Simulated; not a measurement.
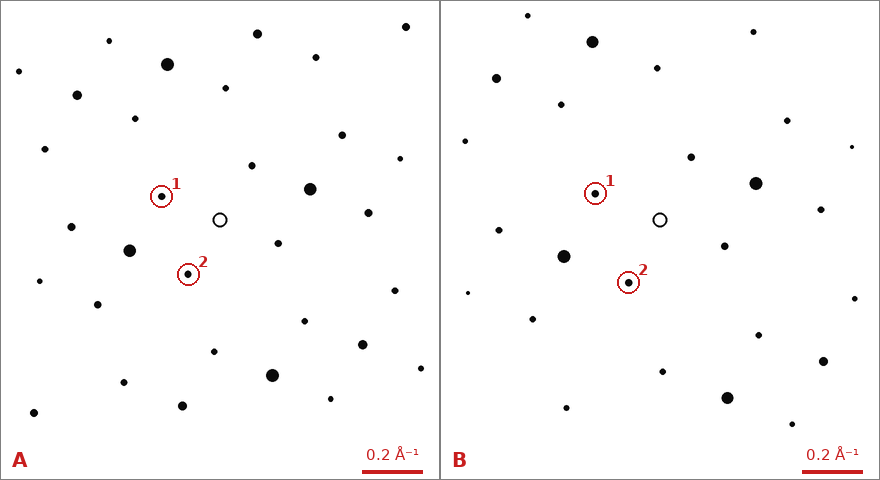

Kinematic electron diffraction patterns (300 kV, B = 0.5 Å², same scale) along [001] of the run's own cell, for the start and the end of one relaxation of CsRe2 with the program, DFT PBE, scalar-relativistic, plane waves, PAW. k mesh 12×12×12. The start is a generated model structure, and the relaxation ends in the nearest stationary point of its symmetry, not necessarily the ground state. Spot 1 is -1 0 0 and spot 2 is 0 -1 0 in both.

Start structure:

```yaml
crystal:
  lattice:
    - [-2.21003, 2.21003, 7.68423]
    - [2.21003, -2.21003, 7.68423]
    - [2.21003, 2.21003, -7.68423]
  atoms:
    - { symbol: Cs, position: [0.00000, 0.00000, 0.00000] }
    - { symbol: Cs, position: [0.75000, 0.25000, 0.50000] }
    - { symbol: Re, position: [0.41650, 0.41650, 0.00000] }
    - { symbol: Re, position: [0.16650, 0.66650, 0.50000] }
    - { symbol: Re, position: [0.33350, 0.83350, 0.50000] }
    - { symbol: Re, position: [0.58350, 0.58350, 0.00000] }
```

> Which pattern belongs to the start structure, and which to the relaxed one?

B is the start: its cell gives d(1) = 4.248 Å, d(2) = 4.248 Å and an angle of 85.6°. A is the relaxed structure, with d(1) = 4.732 Å (+11.4 %), d(2) = 4.732 Å (+11.4 %) and 81.5°.

> Name reflections whose intensity changes strongly on relaxation.

2 1 0 goes from 5.4 to 11 % of the strongest spot.

> Summarise the relaxation behind the change.

The volume changed by +7.6 % to 26.92 Å³ an atom; with the mean shift removed, the atoms moved by up to 0.10 Å relative to the cell; the space group stayed I4_1/amd (No. 141); the free energy fell by 220 meV an atom. Relaxed cell: a = 7.132 Å, b = 7.132 Å, c = 7.132 Å, α = 137.85°, β = 137.85°, γ = 61.13°.

Time and hardware: the PBE cell relaxation behind this (6 atoms in its input) took 13 min of wall time on one thread of Intel Xeon Platinum 8488C (Sapphire Rapids), with a peak memory of 1.1 GiB. The command was `dft run input.yaml --threads 1 --pin off --max-ram 2560MiB --backend cpu --events-out ev --progress --plain --runs-dir out`. The host was shared with other jobs. The program was a development build.
